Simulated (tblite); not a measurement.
**Run report: C$_{4}$H$_{8}$S$_{3}$Si, frequency calculation**

System: C$_{4}$H$_{8}$S$_{3}$Si, SMILES CC(=S)[SiH]1SCCS1.
Method: GFN2-xTB harmonic vibrations, gas phase (tblite 0.8.0).

It belongs to a series of runs on one base structure; here: H on Si replaced by C(S)CH3.

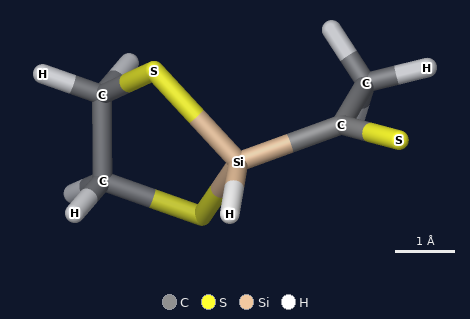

Figure 1. The input geometry (stick view, seen at a tilt). Bond lengths as drawn: C–C 1.48 to 1.51 Å, C–H 1.09 Å, C–S 1.62 to 1.83 Å, C–Si 1.89 Å, H–Si 1.45 Å and S–Si 2.14 to 2.15 Å.

Input file:
```
{"job": {"kind": "ir", "xc": "GFN2-xTB", "basis": "xTB"}, "charge": 0, "multiplicity": 1}
C     -2.422069     0.680412     0.993635
C     -2.121354     0.030421    -0.304735
S     -3.253872    -0.205261    -1.445591
Si    -0.370038    -0.546200    -0.708612
S      0.501451    -1.544765     0.977916
C      2.162369    -0.877277     0.639234
C      2.103377     0.618235     0.443685
S      1.016014     1.078593    -0.953879
H     -1.844226     1.602622     1.083122
H     -2.112116     0.025469     1.810028
H     -3.481710     0.908745     1.084706
H     -0.330472    -1.383356    -1.897102
H      2.556757    -1.379962    -0.243552
H      2.778520    -1.126765     1.502620
H      3.089113     1.016307     0.205064
H      1.720656     1.111726     1.337018
```

The first line tells a small driver script what to run in tblite; the rest is the geometry in Å.

Command:
```bash
OMP_NUM_THREADS=1 python <driver script> task.json out
```

Output:
```
mode    cm-1     km/mol
  1      23.5      1.89
  2      51.2      1.54
  3      75.2      0.03
  4     120.6     15.51
  5     128.1      9.09
  6     178.3      0.14
  7     225.1      0.96
  8     283.0      9.92
  9     321.3     14.55
 10     356.5      2.23
 11     411.5      1.51
 12     481.0     41.83
 13     536.8     32.99
 14     588.2    189.06
 15     612.6      7.04
 16     659.4     62.10
 17     680.2    145.11
 18     692.9      3.25
 19     850.1      4.37
 20     918.0     16.28
 21     937.8      1.27
 22     953.6      0.93
 23    1038.6      0.62
 24    1085.2      2.39
 25    1139.4      0.01
 26    1151.6      5.38
 27    1216.5     48.23
 28    1233.4      9.55
 29    1259.3     14.97
 30    1369.2     29.48
 31    1435.1      6.14
 32    1439.6     15.29
 33    1446.0      2.91
 34    1449.6      5.37
 35    2332.2    162.68
 36    2972.2      3.23
 37    2981.8      0.21
 38    2989.3      5.10
 39    2993.2     16.90
 40    2998.6      2.44
 41    3002.1      4.20
 42    3037.1     13.38
```

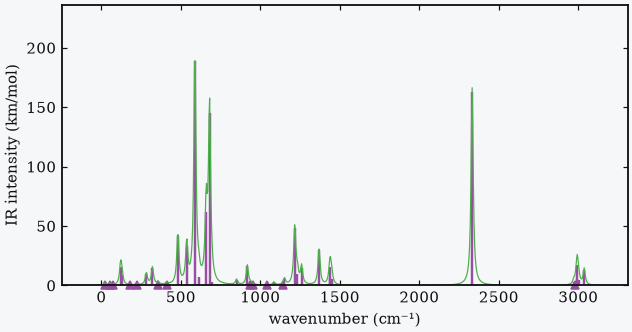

Figure 2. Harmonic infrared spectrum, unscaled: sticks (degenerate modes added up, dark ones marked on the axis) with a Lorentzian envelope of 16 cm⁻¹ full width, scaled to the tallest stick. 42 modes from 24 to 3037 cm⁻¹, none imaginary. The strongest line is at 588 cm⁻¹ (189 km/mol).

Results in brief:

```json
{"quantity": "outcome", "value": "converged"}
{"quantity": "total energy", "value": "−656.5824 eV"}
{"quantity": "zero-point energy", "value": "69.5560 kcal/mol"}
{"quantity": "hardware", "value": "1 CPU thread, shared host"}
{"quantity": "wall time", "value": "1.1 s"}
{"quantity": "peak memory", "value": "0.18 GiB"}
```

Hardware used: one thread of Intel Xeon at 2.7 GHz. The machine was shared with other jobs.
